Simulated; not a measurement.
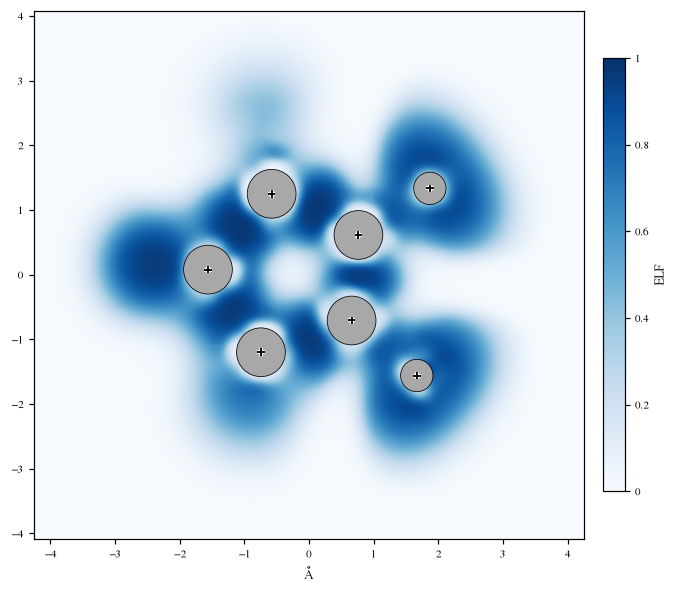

The electron localisation function on a plane through atoms (crosses mark nuclei in the plane; grey discs cover the cores).

Computed with RKS PBE0-D4/def2-TZVPP.

Candidates:
A. C4H12O4Ti (SMILES C[O][Ti]([O]C)([O]C)[O]C)
B. C5H3F5 (SMILES FC1=C(F)C(F)(F)C(F)C1)
C. C4H16N4Sn (SMILES C[NH][Sn]([NH]C)([NH]C)[NH]C)

Question: Which system is this?

Answer: Candidate B: C5H3F5 on the plane of atoms C2, C3 and F4, which holds F and C. C–F (1.32 Å): the ELF peaks at about 0.85 between the atoms: a polar covalent bond. C–C (1.33 Å): the ELF peaks at about 0.95 between the atoms: a short, multiple covalent bond.

Run times: 3 timed runs behind this (PBE0-D4/def2-TZVPP single point) took 2 to 7 s of wall time each, on one NVIDIA H100 GPU, with 4 threads of AMD EPYC 7R13. Shared hosts and GPUs; development build.
